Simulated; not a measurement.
# A vibronic line shape, S = 28.7

A model of a colour centre with displaced harmonic modes; the modes are chosen for illustration and stand for no material. The left panel shows one vibration and how strongly an electronic transition excites it, the right one the spectrum that follows at 0 K. The transition without any vibration lies at 6.507 eV (dashed).

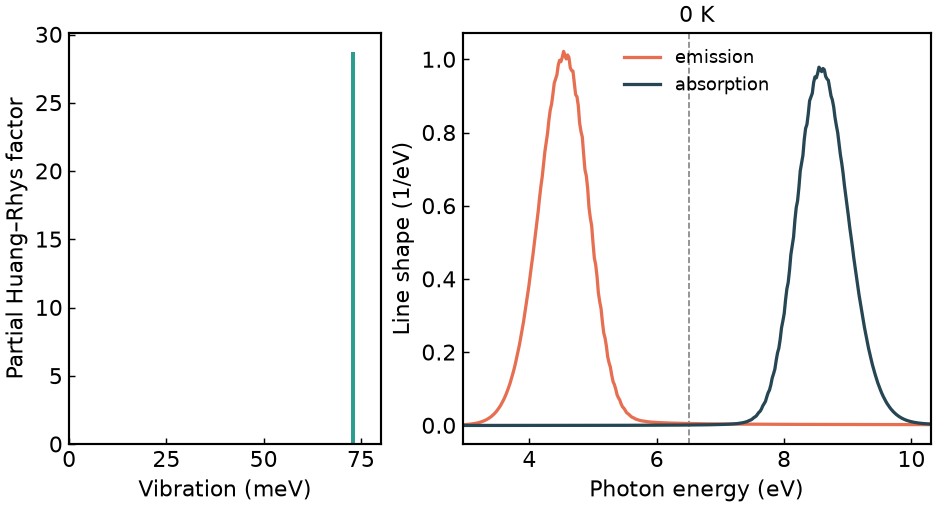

The Huang–Rhys factor is 28.70, the mean number of quanta that the transition leaves behind at low temperature, and the relaxation energy 2.09 eV. At absolute zero the zero-phonon line has a share exp(−28.70) = 3.4 × 10⁻¹³ of the line shape, before the factor of the photon energy that emission and absorption add, so the spectrum is all sideband. Emission peaks at 4.537 eV and absorption at 8.548 eV, on either side of the zero-phonon line.

Values given without a source come from calculations.

Run time: 0.86 s on 1 thread of Intel Xeon Platinum 8488C (Sapphire Rapids), shared host (sum-sidebands (post-processing)).
